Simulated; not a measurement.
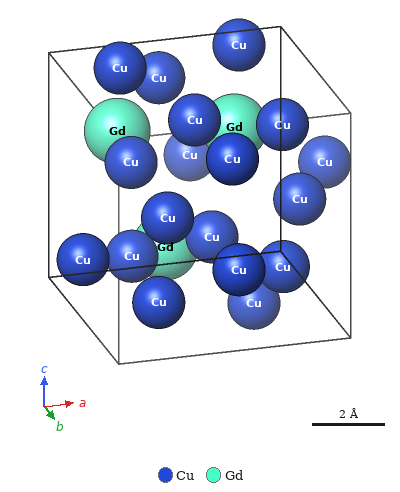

**Figure 1.** The input geometry (spheres-only view of the cell of the calculation, seen at an oblique angle). An atom can appear more than once, as a periodic image.

## Geometry relaxation, with input and output: GdCu5 (part 1 of 5)

System: GdCu5 (disordered cell, 18 atoms in the cell).
Method: DFT PBE, scalar-relativistic, plane waves, PAW, spin-polarised.

It belongs to a series of runs on one base structure; here: the quenched cell relaxed, volume free. Figures and captions count atoms from 1; the log counts them from 0 in places.

### Input
```yaml
crystal:
  lattice:
    - [6.8064750664, 0.0, 0.0]
    - [0.0, 6.8064750664, 0.0]
    - [0.0, 0.0, 6.8064750664]
  atoms:
    - { symbol: Cu, position: [0.6056886797, 0.9241582868, 0.171288132] }
    - { symbol: Cu, position: [0.5300624225, 0.5754107201, 0.3408713235] }
    - { symbol: Cu, position: [0.7563077689, 0.2116809012, 0.0276936652] }
    - { symbol: Cu, position: [0.7741808965, 0.0593778625, 0.4592155424] }
    - { symbol: Cu, position: [0.8325118164, 0.5928885904, 0.1800784591] }
    - { symbol: Cu, position: [0.3120114042, 0.9868138311, 0.8900652253] }
    - { symbol: Cu, position: [0.101747569, 0.1542966154, 0.1269807804] }
    - { symbol: Cu, position: [0.379830557, 0.3129249338, 0.9651106502] }
    - { symbol: Cu, position: [0.4404978578, 0.2375650961, 0.3049015083] }
    - { symbol: Cu, position: [0.5731410828, 0.1844617314, 0.7050667699] }
    - { symbol: Cu, position: [0.9027296297, 0.9506073821, 0.774899431] }
    - { symbol: Cu, position: [0.2576382555, 0.3232353359, 0.6062244193] }
    - { symbol: Cu, position: [0.2023482233, 0.5182625432, 0.270760635] }
    - { symbol: Cu, position: [0.8843405663, 0.6551105889, 0.4987323799] }
    - { symbol: Cu, position: [0.9144434627, 0.3084905265, 0.6928309918] }
    - { symbol: Gd, position: [0.6097620287, 0.6300174962, 0.8419859729], spin: 7.66 }
    - { symbol: Gd, position: [0.2246696914, 0.9157667395, 0.461850191], spin: 7.66 }
    - { symbol: Gd, position: [0.1106254814, 0.6121583531, 0.8742442325], spin: 7.66 }
basis:
  ecutwfc: 420
kpoints:
  mp_grid: { grid: [1, 1, 1] }
hamiltonian:
  xc: pbe
scf:
  occupations: { method: gaussian, width: 0.05 }
  lower_state_search: "off"
output:
  forces: true
  stress: true
  eigenvalues: true
  populations: true
  hubbard: { sites: [{ species: Gd, l: f }] }
magnetization:
  spin_polarized: true
relax:
  adjacent_minimum: "off"
  f_tol: 0.05
  max_steps: 45
  cell: { stress_tol: 0.3, fix: [shape] }
```

Run on 8 threads of Arm Neoverse V2, 24 GiB of memory available, shared host.

Launched with:
```bash
dft run input.yaml --threads 8 --pin off --max-ram 14336MiB --backend cpu --events-out ev --progress --plain --runs-dir out
```

### The program's output
```
Gd: projections on atomic orbitals take those of the free atom [Kr 4d10] 4f7 5s2 5p6 5d1 6s2, of charge +0.00 (hamiltonian.pseudopotentials.projection_atoms); the dataset's partial waves leave at most 2.5e-4 of an orbital's norm unspanned inside its sphere
Engine: dft, aarch64-unknown-linux-gnu
Pseudopotentials: kind: paw
Pseudopotential: Cu, paw, valence charge 19, recommended cutoff 420 eV (normal), Cu.paw
Pseudopotential: Gd, paw, valence charge 18, recommended cutoff 420 eV (normal), Gd.paw
Functional definition: PBE
  parameter kappa = 0.804
  parameter beta = 0.06672455060314922
  exchange = pbe_x(kappa = kappa, mu = beta*pi^2/3)
  correlation = pbe_c(beta = beta)
Crystal: 18 atoms, lattice volume = 315.331 Å³
Basis set: ecut = 420 eV, 6187 PW (Γ), exchange–correlation on 96×96×96 points (8 copies of the dense FFT grid, shifted against one another)
Bands: 218, of which v1, the nominal top of the filled ones, is band 170 counted from 1 (169 counted from 0)
Symmetry: 1 space group operations
Space group: P1 (ITA 1), of the structure as read, at distance tolerance 6.8e-5 Å
Magnetic group: BNS 1.1 (UNI 1), of the structure as read, at distance tolerance 6.8e-5 Å
k-points: 1
Non-local potential: Cu, projectors of the file, l = 0: 3, l = 1: 2, l = 2: 3, l = 3: 1
Non-local potential: Gd, projectors of the file, l = 0: 3, l = 1: 2, l = 2: 2, l = 3: 3
PAW form: soft (Blöchl's): semilocal exchange-correlation on the pseudo side does not see the compensation charge
PAW one-centre angular grid: Cu, 590 points (default); XC on 64 Gauss nodes
PAW one-centre angular grid: Gd, 590 points (default); XC on 64 Gauss nodes
Initial density: superposition of atomic densities (chi_scale 0.1, normalization cell, long waves kept (reshape's long-wave potential 0.05 eV rms))
Starting moments: Σ|m| = 22.98 μB on 3 of 18 sites
Initial wavefunctions: pseudopotential atomic-orbital guess
Functional: x = pbe(κ = 0.804, μ = 0.2195149727645171), c = pbe(β = 0.06672455060314922)
SCF iter   1: F=—  HF=-127518.112211 eV  |F-HF|=—  |Δ(HF+E_count)|=         —  Δρ=6.23e-1 (↑4.34e-1 ↓6.23e-1)  dr2=4.46e3  dr2_m=8.93e1  M=3.850 μB ∫|m|=6.304 μB  β_m=0.02  ethr=3.10e-3  ⟨swp⟩=5.0  Hψ=1348  notcnv=0  defer=17
Mixer restart at iter 1: flushing history
preconditioner: auto → Kerker (q_TF=auto, 2.761 Å⁻¹)  [metal: Δε(μ)=0.059 eV  Ē_g=7.826 eV  σ=0.050 eV  W_gap=0.47  n_scr=92 (ndim 8)  ℏωp=30.5 eV  f_vac=0.020  D(μ)=35.80/eV (n_scr^D=484)]
spin=Collinear: Kerker preconditioning applied to the charge; magnetization (m = ρ↑ − ρ↓) channel mixes plain (no charge-response kernel on spin).
SCF iter   2: F=—  HF=-127447.758200 eV  |F-HF|=—  |Δ(HF+E_count)|=    7.04e1  Δρ=5.55e-1 (↑3.58e-1 ↓5.55e-1)  dr2=3.28e3  dr2_m=8.43e1  M=2.833 μB ∫|m|=5.462 μB  β_m=0.03  ethr=3.10e-3  ⟨swp⟩=3.0  Hψ=746  notcnv=0  defer=63
Mixer restart at iter 2: flushing history
SCF iter   3: F=—  HF=-127397.302581 eV  |F-HF|=—  |Δ(HF+E_count)|=    5.05e1  Δρ=3.54e-1 (↑2.44e-1 ↓3.54e-1)  dr2=1.41e3  dr2_m=4.06e1  M=11.906 μB ∫|m|=12.980 μB  β_m=0.03  ethr=3.10e-3  ⟨swp⟩=3.0  Hψ=679  notcnv=0  defer=73
Mixer restart at iter 3: flushing history
SCF iter   4: F=—  HF=-127387.081945 eV  |F-HF|=—  |Δ(HF+E_count)|=    1.02e1  Δρ=1.95e-1 (↑1.52e-1 ↓1.95e-1)  dr2=1.82e2  dr2_m=4.82e1  M=23.354 μB ∫|m|=24.021 μB  β_m=0.08  ethr=3.10e-3  ⟨swp⟩=3.5  Hψ=915  notcnv=0  defer=60
Mixer restart at iter 4: flushing history
SCF iter   5: F=—  HF=-127384.145601 eV  |F-HF|=—  |Δ(HF+E_count)|=    2.94e0  Δρ=1.80e-1 (↑1.38e-1 ↓1.80e-1)  dr2=1.52e2  dr2_m=4.25e1  M=23.197 μB ∫|m|=23.898 μB  β_m=0.12  ethr=3.10e-3  ⟨swp⟩=2.0  Hψ=474  notcnv=0  defer=60
Mixer restart at iter 5: flushing history
SCF iter   6: F=—  HF=-127380.405401 eV  |F-HF|=—  |Δ(HF+E_count)|=    3.74e0  Δρ=1.60e-1 (↑1.20e-1 ↓1.60e-1)  dr2=1.17e2  dr2_m=3.43e1  M=22.953 μB ∫|m|=23.664 μB  β_m=0.19  ethr=3.10e-3  ⟨swp⟩=2.0  Hψ=411  notcnv=0  defer=60
Mixer restart at iter 6: flushing history
SCF iter   7: F=—  HF=-127375.913142 eV  |F-HF|=—  |Δ(HF+E_count)|=    4.49e0  Δρ=1.33e-1 (↑9.61e-2 ↓1.33e-1)  dr2=8.33e1  dr2_m=2.38e1  M=22.743 μB ∫|m|=23.371 μB  β_m=0.32  ethr=3.10e-3  ⟨swp⟩=2.5  Hψ=542  notcnv=0  defer=62
Mixer restart at iter 7: flushing history
SCF iter   8: F=—  HF=-127370.859637 eV  |F-HF|=—  |Δ(HF+E_count)|=    5.05e0  Δρ=9.59e-2 (↑6.65e-2 ↓9.59e-2)  dr2=5.29e1  dr2_m=1.21e1  M=22.414 μB ∫|m|=22.899 μB  β_m=0.57  ethr=3.10e-3  ⟨swp⟩=3.0  Hψ=630  notcnv=0  defer=62
Mixer restart at iter 8: flushing history
SCF iter   9: F=—  HF=-127365.959893 eV  |F-HF|=—  |Δ(HF+E_count)|=    4.90e0  Δρ=4.72e-2 (↑3.57e-2 ↓4.72e-2)  dr2=3.19e1  dr2_m=2.21e0  M=21.559 μB ∫|m|=21.949 μB  β_m=0.30  ethr=3.10e-3  ⟨swp⟩=2.5  Hψ=772  notcnv=0  defer=67
Mixer restart at iter 9: flushing history
spin-set hold released at iteration 9 (site moments contracting): the magnetisation degrees of freedom join the quasi-Newton model from the next iteration; the mixer history was flushed
SCF iter  10: F=—  HF=-127367.822982 eV  |F-HF|=—  |Δ(HF+E_count)|=    1.86e0  Δρ=3.82e-2 (↑2.28e-2 ↓3.82e-2)  dr2=1.33e1  dr2_m=1.84e0  M=22.220 μB ∫|m|=22.472 μB  β_m=0.65  ethr=3.10e-3  ⟨swp⟩=3.0  Hψ=628  notcnv=0  defer=67
SCF iter  11: F=—  HF=-127394.922181 eV  |F-HF|=—  |Δ(HF+E_count)|=    2.71e1  Δρ=3.64e-1 (↑7.67e-2 ↓3.64e-1)  dr2=6.12e2  dr2_m=8.87e1  M=15.010 μB ∫|m|=15.571 μB  β_m=0.39  ethr=3.10e-3  ⟨swp⟩=3.5  Hψ=1172  notcnv=0  defer=64  recentre
SCF iter  12: F=—  HF=-127370.925375 eV  |F-HF|=—  |Δ(HF+E_count)|=    2.40e1  Δρ=1.88e-2 (↑6.53e-3 ↓1.88e-2)  dr2=1.96e0  dr2_m=1.86e-1  M=22.917 μB ∫|m|=23.105 μB  β_m=0.40  ethr=3.10e-3  ⟨swp⟩=4.5  Hψ=1071  notcnv=0  defer=68
SCF iter  13: F=—  HF=-127370.953266 eV  |F-HF|=—  |Δ(HF+E_count)|=   2.79e-2  Δρ=2.13e-2 (↑1.46e-2 ↓2.13e-2)  dr2=2.69e0  dr2_m=1.61e-1  M=22.986 μB ∫|m|=23.172 μB  β_m=0.47  ethr=5.79e-4  ⟨swp⟩=4.0  Hψ=722  notcnv=0  defer=64
SCF iter  14: F=—  HF=-127370.844986 eV  |F-HF|=—  |Δ(HF+E_count)|=   1.08e-1  Δρ=1.55e-2 (↑4.86e-3 ↓1.55e-2)  dr2=1.09e0  dr2_m=1.61e-1  M=22.992 μB ∫|m|=23.180 μB  β_m=0.48  ethr=5.79e-4  ⟨swp⟩=4.5  Hψ=681  notcnv=0  defer=64
SCF iter  15: F=—  HF=-127370.769721 eV  |F-HF|=—  |Δ(HF+E_count)|=   7.53e-2  Δρ=1.36e-2 (↑2.71e-3 ↓1.36e-2)  dr2=7.85e-1  dr2_m=1.31e-1  M=22.997 μB ∫|m|=23.212 μB  β_m=0.53  ethr=3.22e-4  ⟨swp⟩=2.5  Hψ=585  notcnv=0  defer=64
SCF iter  16: F=—  HF=-127370.734589 eV  |F-HF|=—  |Δ(HF+E_count)|=   3.51e-2  Δρ=1.22e-2 (↑2.18e-3 ↓1.22e-2)  dr2=6.43e-1  dr2_m=1.06e-1  M=22.996 μB ∫|m|=23.206 μB  β_m=0.73  ethr=2.31e-4  ⟨swp⟩=4.0  Hψ=493  notcnv=0  defer=64
SCF iter  17: F=—  HF=-127370.688517 eV  |F-HF|=—  |Δ(HF+E_count)|=   4.61e-2  Δρ=9.89e-3 (↑1.83e-3 ↓9.89e-3)  dr2=4.52e-1  dr2_m=6.44e-2  M=22.996 μB ∫|m|=23.195 μB  β_m=0.55  ethr=1.90e-4  ⟨swp⟩=4.5  Hψ=528  notcnv=0  defer=64
SCF iter  18: F=—  HF=-127370.650082 eV  |F-HF|=—  |Δ(HF+E_count)|=   3.84e-2  Δρ=8.43e-3 (↑1.46e-3 ↓8.43e-3)  dr2=2.98e-1  dr2_m=4.97e-2  M=22.997 μB ∫|m|=23.214 μB  β_m=0.32  ethr=1.33e-4  ⟨swp⟩=4.5  Hψ=680  notcnv=0  defer=63
SCF iter  19: F=—  HF=-127370.592411 eV  |F-HF|=—  |Δ(HF+E_count)|=   5.77e-2  Δρ=4.28e-3 (↑8.01e-4 ↓4.28e-3)  dr2=7.52e-2  dr2_m=1.48e-2  M=22.997 μB ∫|m|=23.219 μB  β_m=0.85  ethr=8.78e-5  ⟨swp⟩=4.0  Hψ=924  notcnv=0  defer=63
SCF iter  20: F=—  HF=-127370.588241 eV  |F-HF|=—  |Δ(HF+E_count)|=   4.17e-3  Δρ=2.62e-3 (↑2.37e-3 ↓2.62e-3)  dr2=5.77e-2  dr2_m=5.64e-4  M=22.996 μB ∫|m|=23.219 μB  β_m=0.65  ethr=2.22e-5  ⟨swp⟩=2.5  Hψ=747  notcnv=0  defer=63
SCF iter  21: F=—  HF=-127370.582160 eV  |F-HF|=—  |Δ(HF+E_count)|=   6.08e-3  Δρ=1.68e-3 (↑1.49e-3 ↓1.68e-3)  dr2=2.71e-2  dr2_m=2.59e-4  M=22.996 μB ∫|m|=23.219 μB  β_m=0.52  ethr=1.70e-5  ⟨swp⟩=2.5  Hψ=730  notcnv=0  defer=63
SCF iter  22: F=—  HF=-127370.578426 eV  |F-HF|=—  |Δ(HF+E_count)|=   3.73e-3  Δρ=5.50e-4 (↑5.29e-4 ↓5.50e-4)  dr2=3.63e-3  dr2_m=3.93e-5  M=22.995 μB ∫|m|=23.217 μB  β_m=0.46  ethr=7.98e-6  ⟨swp⟩=2.0  Hψ=489  notcnv=0  defer=63
SCF iter  23: F=—  HF=-127370.578114 eV  |F-HF|=—  |Δ(HF+E_count)|=   3.12e-4  Δρ=3.24e-4 (↑2.65e-4 ↓3.24e-4)  dr2=1.39e-3  dr2_m=2.52e-5  M=22.995 μB ∫|m|=23.215 μB  β_m=0.42  ethr=1.07e-6  ⟨swp⟩=2.5  Hψ=702  notcnv=0  defer=63
SCF iter  24: F=—  HF=-127370.577938 eV  |F-HF|=—  |Δ(HF+E_count)|=   1.75e-4  Δρ=1.29e-4 (↑9.82e-5 ↓1.29e-4)  dr2=2.38e-4  dr2_m=5.77e-6  M=22.995 μB ∫|m|=23.215 μB  β_m=0.45  ethr=4.11e-7  ⟨swp⟩=2.0  Hψ=524  notcnv=0  defer=63
SCF iter  25: F=—  HF=-127370.577891 eV  |F-HF|=—  |Δ(HF+E_count)|=   4.70e-5  Δρ=8.60e-5 (↑7.18e-5 ↓8.60e-5)  dr2=1.08e-4  dr2_m=2.03e-6  M=22.995 μB ∫|m|=23.216 μB  β_m=0.55  ethr=7.02e-8  ⟨swp⟩=2.0  Hψ=631  notcnv=0  defer=63
SCF iter  26: F=—  HF=-127370.577905 eV  |F-HF|=—  |Δ(HF+E_count)|=   1.40e-5  Δρ=9.63e-5 (↑7.40e-5 ↓9.63e-5)  dr2=7.18e-5  dr2_m=2.08e-6  M=22.995 μB ∫|m|=23.216 μB  β_m=0.55  ethr=3.19e-8  ⟨swp⟩=2.0  Hψ=589  notcnv=0  defer=63
SCF iter  27: F=—  HF=-127370.577980 eV  |F-HF|=—  |Δ(HF+E_count)|=   7.50e-5  Δρ=6.51e-5 (↑5.76e-5 ↓6.51e-5)  dr2=3.64e-5  dr2_m=2.43e-7  M=22.995 μB ∫|m|=23.216 μB  β_m=0.47  ethr=2.12e-8  ⟨swp⟩=2.0  Hψ=604  notcnv=0  defer=63
SCF iter  28: F=—  HF=-127370.577974 eV  |F-HF|=—  |Δ(HF+E_count)|=   6.65e-6  Δρ=2.51e-5 (↑2.24e-5 ↓2.51e-5)  dr2=7.88e-6  dr2_m=8.18e-8  M=22.995 μB ∫|m|=23.216 μB  β_m=0.49  ethr=1.07e-8  ⟨swp⟩=2.0  Hψ=567  notcnv=0  defer=63
SCF iter  29: F=—  HF=-127370.577974 eV  |F-HF|=—  |Δ(HF+E_count)|=   7.02e-7  Δρ=2.09e-5 (↑1.76e-5 ↓2.09e-5)  dr2=4.68e-6  dr2_m=6.02e-8  M=22.995 μB ∫|m|=23.216 μB  β_m=0.46  ethr=2.33e-9  ⟨swp⟩=2.0  Hψ=636  notcnv=0  defer=63
SCF iter  30: F=—  HF=-127370.577974 eV  |F-HF|=—  |Δ(HF+E_count)|=   1.55e-7  Δρ=1.04e-5 (↑1.04e-5 ↓1.04e-5)  dr2=1.77e-6  dr2_m=2.09e-8  M=22.995 μB ∫|m|=23.216 μB  β_m=0.58  ethr=1.38e-9  ⟨swp⟩=2.0  Hψ=586  notcnv=0  defer=63
SCF iter  31: F=—  HF=-127370.577975 eV  |F-HF|=—  |Δ(HF+E_count)|=   6.43e-8  Δρ=1.20e-5 (↑8.87e-6 ↓1.20e-5)  dr2=1.23e-6  dr2_m=3.06e-8  M=22.995 μB ∫|m|=23.216 μB  β_m=0.52  ethr=5.23e-10  ⟨swp⟩=2.0  Hψ=554  notcnv=0  defer=63
SCF iter  32: F=—  HF=-127370.577975 eV  |F-HF|=—  |Δ(HF+E_count)|=   4.85e-8  Δρ=7.34e-6 (↑7.34e-6 ↓7.02e-6)  dr2=6.79e-7  dr2_m=4.90e-9  M=22.995 μB ∫|m|=23.216 μB  β_m=0.49  ethr=3.64e-10  ⟨swp⟩=2.0  Hψ=694  notcnv=0  defer=63
SCF iter  33: F=—  HF=-127370.577974 eV  |F-HF|=—  |Δ(HF+E_count)|=   2.40e-8  Δρ=3.94e-6 (↑3.72e-6 ↓3.94e-6)  dr2=2.84e-7  dr2_m=4.82e-9  M=22.995 μB ∫|m|=23.216 μB  β_m=0.53  ethr=2.00e-10  ⟨swp⟩=2.0  Hψ=514  notcnv=0  defer=63
SCF iter  34: F=—  HF=-127370.577974 eV  |F-HF|=—  |Δ(HF+E_count)|=   9.31e-9  Δρ=3.68e-6 (↑2.93e-6 ↓3.68e-6)  dr2=1.44e-7  dr2_m=2.54e-9  M=22.995 μB ∫|m|=23.216 μB  β_m=0.51  ethr=8.39e-11  ⟨swp⟩=2.0  Hψ=648  notcnv=0  defer=63
SCF iter  35: F=-127370.577974 eV  HF=-127370.577974 eV  |F-HF|=2.94e-8  |Δ(HF+E_count)|=   5.68e-9  Δρ=1.71e-6 (↑1.25e-6 ↓1.71e-6)  dr2=4.04e-8  dr2_m=7.03e-10  M=22.995 μB ∫|m|=23.216 μB  ethr=2.95e-11  ⟨swp⟩=11.5  Hψ=1895  notcnv=0
SCF 1 converged in 35 iterations: F = -127370.577974 eV  dr2 = 4.04e-8
  greatest PAW one-centre occupation: 1.000 electrons in one spin orbital (limit 2), on the Cu atom at site 6 (counted from 0), in its partial waves of l = 0
relax step   1: F+E_penalty+E_count = -127370.57797446 eV  Δ(F+E_penalty+E_count) = +0.000e0 eV  max|allowed force component| = 1.305e0 eV/Å  Δτ_max = 0.0000 Å  P = -3.142 GPa  Ω = 315.331 Å³  fix = [alpha, beta, gamma, b/a, c/a]  reactions: b/a -0.241, c/a -1.032 GPa; alpha -1.183, beta +1.185, gamma -1.589 GPa/rad  (35 SCF iters, dr2 threshold 1.00e-7 eV, accepted)
Crystal: 18 atoms, lattice volume = 297.523 Å³
Basis set: ecut = 420 eV, 5743 PW (Γ), exchange–correlation on 96×96×96 points (8 copies of the dense FFT grid, shifted against one another)
Initial density: handed on by an earlier stage of this run
Starting moments: Σ|m| = 22.98 μB on 3 of 18 sites; this step starts from the density that it was given
Initial wavefunctions: those handed on with the density
iter 1 solved again at ethr=1.51e-3 eV; its pass at ethr=3.10e-3 eV (dr2=5.13e0 eV) is discarded
```

Timing: the PBE cell relaxation behind this (18 atoms in its input) took 2.1 min on 8 threads of Arm Neoverse V2. The machine was shared, and the program was a development build.
